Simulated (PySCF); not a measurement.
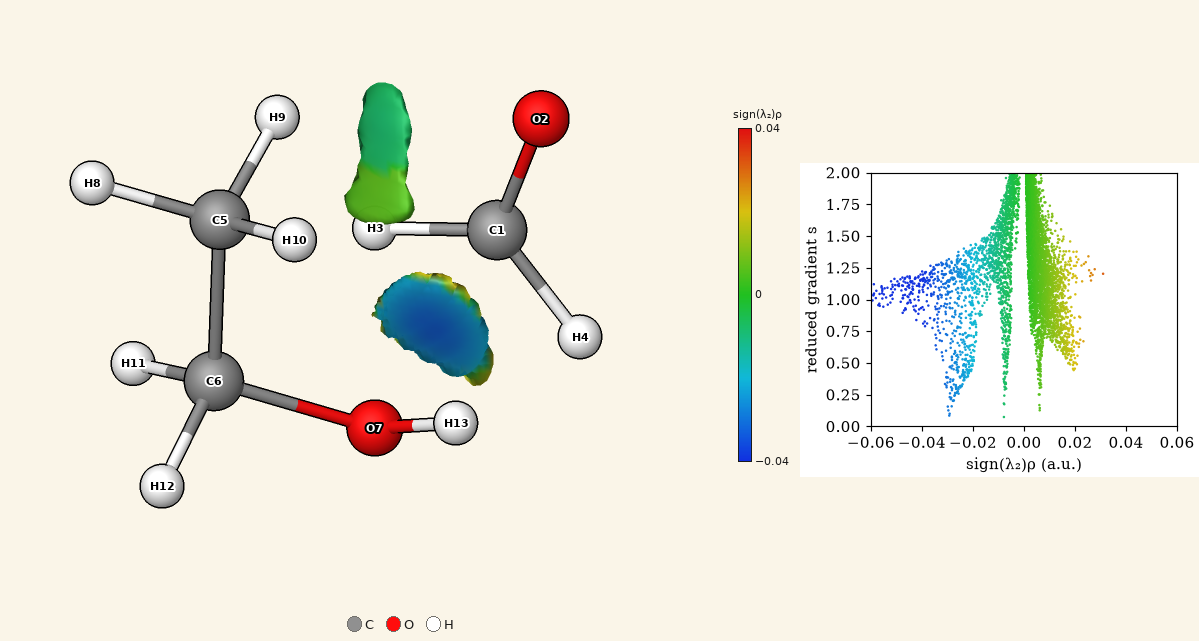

Figure 1: C3H8O2, SMILES `C=O.CCO`. Non-covalent interaction surfaces between the fragments (reduced density gradient s = 0.5, coloured by sign(λ₂)ρ in a.u.; trimmed to the region between the fragments where ρ is under 0.06 a.u.). Fragment A: H2CO (atoms 1–4); fragment B: H6C2O. The plot gives s against sign(λ₂)ρ for grid points between the fragments.

Level of theory: PBE/def2-SVPD (PySCF), at a geometry from GFN2-xTB.

Geometry (Å), atoms numbered from 1:

```
C1      -1.7866    0.2631   -0.3296
O2      -1.8368   -0.8063    0.2096
H3      -1.4423    0.3902   -1.3677
H4      -2.1616    1.1854    0.1390
C5       1.5324   -1.0332    0.0208
C6       1.4310    0.4557   -0.2802
O7       0.3254    1.0714    0.3549
H8       2.3385   -1.4742   -0.5588
H9       0.5996   -1.5317   -0.2294
H10      1.7363   -1.1944    1.0783
H11      1.2835    0.6238   -1.3495
H12      2.3561    0.9665    0.0246
H13      0.3203    0.7994    1.2812
```

**Interpret the surfaces between the fragments.**

Bond critical points between the fragments: C1···O7, 2.36 Å, ρ = 0.030 a.u.; O2···H9, weak C–H hydrogen bond, 2.58 Å, ρ = 0.008 a.u. The strongest appears blue (attractive, sign(λ₂)ρ well below zero). Several contacts close a ring, whose ring point adds a part with positive λ₂ between them. The pose is a local one from a semi-empirical search, not shown to be the most stable.

**How strongly are they bound?**

The counterpoise-corrected interaction energy of the frozen fragments is −0.8 kcal/mol without dispersion correction and −2.5 kcal/mol with D3(BJ). The pair geometry is semi-empirical, not a minimum at this level.

Cost: the PySCF run behind this (13 atoms in its input) took 68 s on one thread of Arm Neoverse V2. The host was shared, so the time is rough.
